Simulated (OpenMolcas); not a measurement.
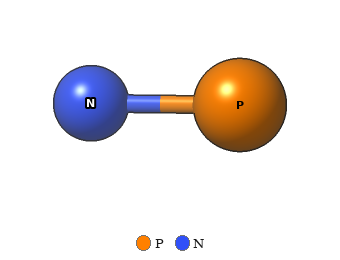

The molecule at the reference distance of 1.576 Å.

**Relativistic diatomic calculation for PN⁻ (part 1 of 2)**

PN⁻. Computed at this level: SA-CASSCF(11,8)/XMS-CASPT2 + RASSI spin-orbit (X2C scalar, AMFI), ANO-RCC-VTZP (OpenMolcas).

## The input
```
&GATEWAY
Coord
2
angstrom
P 0.0 0.0 0.0
N 0.0 0.0 1.5760
Basis=ANO-RCC-VTZP
Group=XY
RX2C
AMFI
ANGMom
0.0 0.0 0.0
RICD
&SEWARD
&GUESSORB
&RASSCF
FileOrb=$CurrDir/o22.orb
Symmetry=2
Spin=2
nActEl=11 0 0
Inactive=4 2
RAS2=4 4
CIRoot=8 8 1
Linear
Iterations=120 100
OrbListing=Nothing
PRWF=0.15
>>COPY $Project.RasOrb $CurrDir/o22.orb
>>COPY $Project.rasscf.h5 $CurrDir/r22.h5
&CASPT2
XMultistate=all
Imaginary=0.2
IPEA=0.25
MaxIter=40
>>COPY $Project.JobMix JOB001
&RASSCF
CIOnly
FileOrb=$CurrDir/ref.orb
Symmetry=1
Spin=2
nActEl=11 0 0
Inactive=4 2
RAS2=4 4
CIRoot=6 6 1
Linear
Iterations=120 100
OrbListing=Nothing
PRWF=0.15
>>COPY $Project.RasOrb $CurrDir/o21.orb
>>COPY $Project.rasscf.h5 $CurrDir/r21.h5
&CASPT2
XMultistate=all
Imaginary=0.2
IPEA=0.25
MaxIter=40
>>COPY $Project.JobMix JOB002
&RASSCF
FileOrb=$CurrDir/o42.orb
Symmetry=2
Spin=4
nActEl=11 0 0
Inactive=4 2
RAS2=4 4
CIRoot=2 2 1
Linear
Iterations=120 100
OrbListing=Nothing
PRWF=0.15
>>COPY $Project.RasOrb $CurrDir/o42.orb
>>COPY $Project.rasscf.h5 $CurrDir/r42.h5
&CASPT2
XMultistate=all
Imaginary=0.2
IPEA=0.25
MaxIter=40
>>COPY $Project.JobMix JOB003
&RASSCF
CIOnly
FileOrb=$CurrDir/ref.orb
Symmetry=1
Spin=4
nActEl=11 0 0
Inactive=4 2
RAS2=4 4
CIRoot=2 2 1
Linear
Iterations=120 100
OrbListing=Nothing
PRWF=0.15
>>COPY $Project.RasOrb $CurrDir/o41.orb
>>COPY $Project.rasscf.h5 $CurrDir/r41.h5
&CASPT2
XMultistate=all
Imaginary=0.2
IPEA=0.25
MaxIter=40
>>COPY $Project.JobMix JOB004
&RASSI
Nr of JobIphs=4 8 6 2 2
1 2 3 4 5 6 7 8
1 2 3 4 5 6
1 2
1 2
SpinOrbit
EJob
Omega
MEES
MESO
Properties=4
'AngMom' 3 'Mltpl  1' 1 'Mltpl  1' 2 'Mltpl  1' 3
Thrs=1.0d-4
>>COPY $Project.rassi.h5 $CurrDir/so.h5
```

The first orbital files come from an earlier step.

Hardware: 1 thread of Intel Xeon (Granite Rapids), 128 GiB of memory available, shared host.

Launched with:
```bash
pymolcas m.inp (one call a module block, same work directory)
```

## Output (extracts)
```
++    Wave function specifications:
      Number of closed shell electrons          12
      Number of electrons in active shells      11
      Number of inactive orbitals                6
      Number of active orbitals                  8
      Number of secondary orbitals              50
      Spin quantum number                      0.5
      State symmetry                             2
++    Orbital specifications:
      Symmetry species                           1   2
                                                 a   b
      Frozen orbitals                            0   0
      Inactive orbitals                          4   2
      Active orbitals                            4   4
      RAS2 orbitals                              4   4
      Secondary orbitals                        26  24
      Number of basis functions                 34  30
      printout of CI-coefficients larger than  0.15 for root  1
      energy=    -396.089728
      conf/sym  1111 2222     Coeff  Weight
           203  0222 u220   0.17114 0.02929
           219  0222 u022  -0.95315 0.90850
      printout of CI-coefficients larger than  0.15 for root  2
      energy=    -396.089728
      conf/sym  1111 2222     Coeff  Weight
           213  0222 2u02   0.17114 0.02929
           220  0222 0u22   0.95315 0.90850
      printout of CI-coefficients larger than  0.15 for root  3
      energy=    -395.954085
      conf/sym  1111 2222     Coeff  Weight
           208  0222 ud2u   0.48519 0.23541
           212  0222 uu2d  -0.62344 0.38868
           215  0222 20u2  -0.57583 0.33158
      printout of CI-coefficients larger than  0.15 for root  4
      energy=    -395.954085
      conf/sym  1111 2222     Coeff  Weight
           209  0222 022u   0.57583 0.33158
           216  0222 udu2  -0.48519 0.23541
           218  0222 uud2  -0.62344 0.38868
      printout of CI-coefficients larger than  0.15 for root  5
      energy=    -395.924524
      conf/sym  1111 2222     Coeff  Weight
           207  0222 202u   0.35513 0.12612
           208  0222 ud2u   0.48673 0.23691
           209  0222 022u  -0.35513 0.12612
           215  0222 20u2   0.34417 0.11845
           216  0222 udu2  -0.50224 0.25224
           217  0222 02u2  -0.34417 0.11845
      printout of CI-coefficients larger than  0.15 for root  6
      energy=    -395.924524
      conf/sym  1111 2222     Coeff  Weight
           207  0222 202u   0.34417 0.11845
           208  0222 ud2u  -0.50224 0.25224
           209  0222 022u  -0.34417 0.11845
           215  0222 20u2  -0.35513 0.12612
           216  0222 udu2  -0.48673 0.23691
           217  0222 02u2   0.35513 0.12612
      printout of CI-coefficients larger than  0.15 for root  7
      energy=    -395.900265
      conf/sym  1111 2222     Coeff  Weight
           207  0222 202u   0.83926 0.70435
           209  0222 022u   0.37792 0.14282
           216  0222 udu2   0.32621 0.10642
      printout of CI-coefficients larger than  0.15 for root  8
      energy=    -395.900265
      conf/sym  1111 2222     Coeff  Weight
           208  0222 ud2u   0.32621 0.10642
           215  0222 20u2   0.37792 0.14282
           217  0222 02u2   0.83926 0.70435
      Natural orbitals and occupation numbers for root  1
      sym 1:   0.032159   1.968861   1.993877   1.997272
      sym 2:   1.033305   0.108601   1.965790   1.900136
      Natural orbitals and occupation numbers for root  2
      sym 1:   0.032159   1.968861   1.993877   1.997272
      sym 2:   0.108601   1.033305   1.900136   1.965790
      Natural orbitals and occupation numbers for root  3
      sym 1:   0.031040   1.971572   1.995823   1.997822
      sym 2:   1.335131   0.685132   1.639600   1.343881
      Natural orbitals and occupation numbers for root  4
      sym 1:   0.031040   1.971572   1.995823   1.997822
      sym 2:   0.685132   1.335131   1.343881   1.639600
      Natural orbitals and occupation numbers for root  5
      sym 1:   0.027221   1.975409   1.998404   1.999467
      sym 2:   1.006296   1.006296   1.493453   1.493453
      Natural orbitals and occupation numbers for root  6
      sym 1:   0.027221   1.975409   1.998404   1.999467
      sym 2:   1.006296   1.006296   1.493453   1.493453
      Natural orbitals and occupation numbers for root  7
      sym 1:   0.027390   1.962797   1.981299   1.989222
      sym 2:   1.599612   0.444924   1.882296   1.112461
      Natural orbitals and occupation numbers for root  8
      sym 1:   0.027390   1.962797   1.981299   1.989222
      sym 2:   0.444924   1.599612   1.112461   1.882296
      RASSCF energy for state  8                   -395.90026523
::    RASSCF root number  1 Total energy:   -396.08972822
::    RASSCF root number  2 Total energy:   -396.08972822
::    RASSCF root number  3 Total energy:   -395.95408477
::    RASSCF root number  4 Total energy:   -395.95408477
::    RASSCF root number  5 Total energy:   -395.92452377
::    RASSCF root number  6 Total energy:   -395.92452377
::    RASSCF root number  7 Total energy:   -395.90026523
::    RASSCF root number  8 Total energy:   -395.90026523
      Von Neumann Entropy (Root   1) =  0.93960
++    Wave function specifications:
      Number of closed shell electrons           0
      Number of electrons in active shells      11
      Number of inactive orbitals                0
      Number of active orbitals                  8
      Number of secondary orbitals              50
      Spin quantum number                      0.5
      State symmetry                             2
      Number of CSFs                           504
      Number of CASSCF root(s) available         8
      CASPT2 state passed to geometry opt.       8
      A file JOBMIX will be created
      This is a MULTI-STATE CASSCF reference
      Number of CI roots used                    8
      These are:                                 1   2   3   4   5   6   7   8
      Off-diagonal elements of Heff are computed
  FINAL CASPT2 RESULT:
      Reference energy:        -396.0897282205
      E2 (Non-variational):      -0.2764830225
      Shift correction:          -0.0026799467
      E2 (Variational):          -0.2791629692
      Total energy:            -396.3688911897
      Reference weight:           0.89638
  FINAL CASPT2 RESULT:
      Reference energy:        -396.0897282190
      E2 (Non-variational):      -0.2764830235
      Shift correction:          -0.0026799468
      E2 (Variational):          -0.2791629703
      Total energy:            -396.3688911893
      Reference weight:           0.89638
  FINAL CASPT2 RESULT:
      Reference energy:        -395.9540847689
      E2 (Non-variational):      -0.2742417623
      Shift correction:          -0.0026239105
      E2 (Variational):          -0.2768656728
      Total energy:            -396.2309504417
      Reference weight:           0.89876
  FINAL CASPT2 RESULT:
      Reference energy:        -395.9540847677
      E2 (Non-variational):      -0.2742417619
      Shift correction:          -0.0026239105
      E2 (Variational):          -0.2768656724
      Total energy:            -396.2309504401
      Reference weight:           0.89876
  FINAL CASPT2 RESULT:
      Reference energy:        -395.9245237739
      E2 (Non-variational):      -0.2763130118
      Shift correction:          -0.0024841092
      E2 (Variational):          -0.2787971210
      Total energy:            -396.2033208949
      Reference weight:           0.89943
  FINAL CASPT2 RESULT:
      Reference energy:        -395.9245237739
      E2 (Non-variational):      -0.2763130118
      Shift correction:          -0.0024841092
      E2 (Variational):          -0.2787971210
      Total energy:            -396.2033208949
      Reference weight:           0.89943
  FINAL CASPT2 RESULT:
      Reference energy:        -395.9002652300
      E2 (Non-variational):      -0.2742012929
      Shift correction:          -0.0030001931
      E2 (Variational):          -0.2772014860
      Total energy:            -396.1774667160
      Reference weight:           0.89693
  FINAL CASPT2 RESULT:
      Reference energy:        -395.9002652284
      E2 (Non-variational):      -0.2742012942
      Shift correction:          -0.0030001932
      E2 (Variational):          -0.2772014874
      Total energy:            -396.1774667157
      Reference weight:           0.89693
       Total XMS-CASPT2 energies:
::    XMS-CASPT2 Root  1     Total energy:   -396.36889401
::    XMS-CASPT2 Root  2     Total energy:   -396.36889401
::    XMS-CASPT2 Root  3     Total energy:   -396.22894825
::    XMS-CASPT2 Root  4     Total energy:   -396.22894825
::    XMS-CASPT2 Root  5     Total energy:   -396.20333062
::    XMS-CASPT2 Root  6     Total energy:   -396.20333062
::    XMS-CASPT2 Root  7     Total energy:   -396.17945636
::    XMS-CASPT2 Root  8     Total energy:   -396.17945636
++    Wave function specifications:
      Number of closed shell electrons          12
      Number of electrons in active shells      11
      Number of inactive orbitals                6
      Number of active orbitals                  8
      Number of secondary orbitals              50
      Spin quantum number                      0.5
      State symmetry                             1
      printout of CI-coefficients larger than  0.15 for root  1
      energy=    -395.910569
      conf/sym  1111 2222     Coeff  Weight
           281  022u 2022  -0.26631 0.07092
           284  022u 0222   0.26631 0.07092
           457  0u22 2022   0.62089 0.38550
           460  0u22 0222  -0.62089 0.38550
      printout of CI-coefficients larger than  0.15 for root  2
      energy=    -395.910569
      conf/sym  1111 2222     Coeff  Weight
           282  022u du22  -0.18831 0.03546
           283  022u ud22  -0.32617 0.10639
           458  0u22 du22   0.43904 0.19275
           459  0u22 ud22   0.76043 0.57826
      printout of CI-coefficients larger than  0.15 for root  3
      energy=    -395.899853
      conf/sym  1111 2222     Coeff  Weight
           282  022u du22  -0.31893 0.10172
           283  022u ud22   0.18413 0.03391
           410  02u2 du22  -0.15293 0.02339
           458  0u22 du22   0.75091 0.56386
           459  0u22 ud22  -0.43354 0.18795
      printout of CI-coefficients larger than  0.15 for root  4
      energy=    -395.896676
      conf/sym  1111 2222     Coeff  Weight
           281  022u 2022  -0.26444 0.06993
           284  022u 0222  -0.26444 0.06993
           457  0u22 2022   0.61545 0.37878
           460  0u22 0222   0.61545 0.37878
      printout of CI-coefficients larger than  0.15 for root  5
      energy=    -395.791457
      conf/sym  1111 2222     Coeff  Weight
           275  022u u22d  -0.24076 0.05797
           279  022u 2ud2   0.24076 0.05797
           410  02u2 du22  -0.19557 0.03825
           448  0u22 d22u   0.23435 0.05492
           451  0u22 u22d   0.57157 0.32669
           453  0u22 2du2  -0.23435 0.05492
           455  0u22 2ud2  -0.57157 0.32670
      printout of CI-coefficients larger than  0.15 for root  6
      energy=    -395.762632
      conf/sym  1111 2222     Coeff  Weight
           274  022u 2u2d  -0.18261 0.03335
           280  022u u2d2   0.18261 0.03335
           409  02u2 2022   0.38817 0.15068
           412  02u2 0222  -0.38817 0.15068
           447  0u22 2d2u  -0.33207 0.11027
           450  0u22 2u2d   0.38875 0.15112
           454  0u22 d2u2   0.33207 0.11027
           456  0u22 u2d2  -0.38875 0.15112
      Natural orbitals and occupation numbers for root  1
      sym 1:   0.020824   1.014660   1.971963   1.994039
      sym 2:   1.046026   1.046025   1.953232   1.953232
      Natural orbitals and occupation numbers for root  2
      sym 1:   0.020824   1.014660   1.971963   1.994039
      sym 2:   1.046025   1.046025   1.953232   1.953232
      Natural orbitals and occupation numbers for root  3
      sym 1:   0.020985   1.016882   1.968660   1.995016
      sym 2:   1.033711   1.033711   1.965517   1.965517
      Natural orbitals and occupation numbers for root  4
      sym 1:   0.020647   1.013424   1.958229   1.993371
      sym 2:   1.061763   1.061763   1.945401   1.945401
      Natural orbitals and occupation numbers for root  5
      sym 1:   0.022949   1.060006   1.925156   1.993529
      sym 2:   1.455297   1.455292   1.543883   1.543888
      Natural orbitals and occupation numbers for root  6
      sym 1:   0.028917   1.307598   1.675606   1.991405
      sym 2:   1.329306   1.329306   1.668931   1.668931
      RASSCF energy for state  6                   -395.76263163
::    RASSCF root number  1 Total energy:   -395.91056885
::    RASSCF root number  2 Total energy:   -395.91056885
::    RASSCF root number  3 Total energy:   -395.89985283
::    RASSCF root number  4 Total energy:   -395.89667592
::    RASSCF root number  5 Total energy:   -395.79145747
::    RASSCF root number  6 Total energy:   -395.76263163
      Von Neumann Entropy (Root   1) =  1.63442
++    Wave function specifications:
      Number of closed shell electrons           0
      Number of electrons in active shells      11
      Number of inactive orbitals                0
      Number of active orbitals                  8
      Number of secondary orbitals              50
      Spin quantum number                      0.5
      State symmetry                             1
      Number of CSFs                           504
      Number of CASSCF root(s) available         6
      CASPT2 state passed to geometry opt.       6
      A file JOBMIX will be created
      This is a MULTI-STATE CASSCF reference
      Number of CI roots used                    6
      These are:                                 1   2   3   4   5   6
      Off-diagonal elements of Heff are computed
  FINAL CASPT2 RESULT:
      Reference energy:        -395.9105676440
      E2 (Non-variational):      -0.2910117441
      Shift correction:          -0.0031941198
      E2 (Variational):          -0.2942058639
      Total energy:            -396.2047735079
      Reference weight:           0.88678
  FINAL CASPT2 RESULT:
      Reference energy:        -395.9105676440
      E2 (Non-variational):      -0.2908563305
      Shift correction:          -0.0031229575
      E2 (Variational):          -0.2939792880
      Total energy:            -396.2045469320
      Reference weight:           0.88734
  FINAL CASPT2 RESULT:
      Reference energy:        -395.8998516151
      E2 (Non-variational):      -0.2904048776
      Shift correction:          -0.0028338586
      E2 (Variational):          -0.2932387362
      Total energy:            -396.1930903513
      Reference weight:           0.89099
  FINAL CASPT2 RESULT:
      Reference energy:        -395.8966747114
      E2 (Non-variational):      -0.2870866314
      Shift correction:          -0.0031513971
      E2 (Variational):          -0.2902380285
      Total energy:            -396.1869127399
      Reference weight:           0.88909
  FINAL CASPT2 RESULT:
      Reference energy:        -395.7914562558
      E2 (Non-variational):      -0.2867569448
      Shift correction:          -0.0039098108
      E2 (Variational):          -0.2906667555
      Total energy:            -396.0821230113
      Reference weight:           0.88252
  FINAL CASPT2 RESULT:
      Reference energy:        -395.7626304168
      E2 (Non-variational):      -0.2894786562
      Shift correction:          -0.0046065333
      E2 (Variational):          -0.2940851894
      Total energy:            -396.0567156062
      Reference weight:           0.88125
       Total XMS-CASPT2 energies:
::    XMS-CASPT2 Root  1     Total energy:   -396.20475518
::    XMS-CASPT2 Root  2     Total energy:   -396.20454693
::    XMS-CASPT2 Root  3     Total energy:   -396.19293517
::    XMS-CASPT2 Root  4     Total energy:   -396.18691274
::    XMS-CASPT2 Root  5     Total energy:   -396.08227819
::    XMS-CASPT2 Root  6     Total energy:   -396.05673394
++    Wave function specifications:
      SPIN-FREE ENERGIES:
  (Shifted by EMIN (a.u.) =       -396.3688940135)
 SF State       Relative EMIN(au)   Rel lowest level(eV)    D:o, cm**(-1)      Abs_M
     1             0.0000000000        0.0000000000              0.0000         1.0
     2             0.0000000000        0.0000000000              0.0000         1.0
    15             0.1170788564        3.1858779819          25695.8388         1.0
    16             0.1170788564        3.1858779819          25695.8388         1.0
    17             0.1253600765        3.4112214619          27513.3566         0.0
     3             0.1399457669        3.8081183158          30714.5456         1.0
     4             0.1399457680        3.8081183474          30714.5458         1.0
     9             0.1641388380        4.4664453189          36024.3110         2.0
    10             0.1643470815        4.4721119130          36070.0151         2.0
     6             0.1655633894        4.5052093382          36336.9639         3.0
     5             0.1655633894        4.5052093382          36336.9639         3.0
    11             0.1759588394        4.7880839414          38618.5014         0.0
    12             0.1819812736        4.9519627260          39940.2729         0.0
     8             0.1894376556        5.1548612147          41576.7596         1.0
     7             0.1894376556        5.1548612147          41576.7596         1.0
    18             0.2864329166        7.7942367281          62864.7588         0.0
    13             0.2866158250        7.7992139183          62904.9025         0.0
    14             0.3121600749        8.4943083675          68511.2174         0.0
```

(Continued in part 2.) Outcome of the run: converged; components of a degenerate state are split by 46 cm⁻¹; whether the anion is bound against detachment isn't tested.

The OpenMolcas run behind this (2 atoms in its input) took 19 s on one thread of Intel Xeon 6975P-C (Granite Rapids). The machine was shared with other jobs.
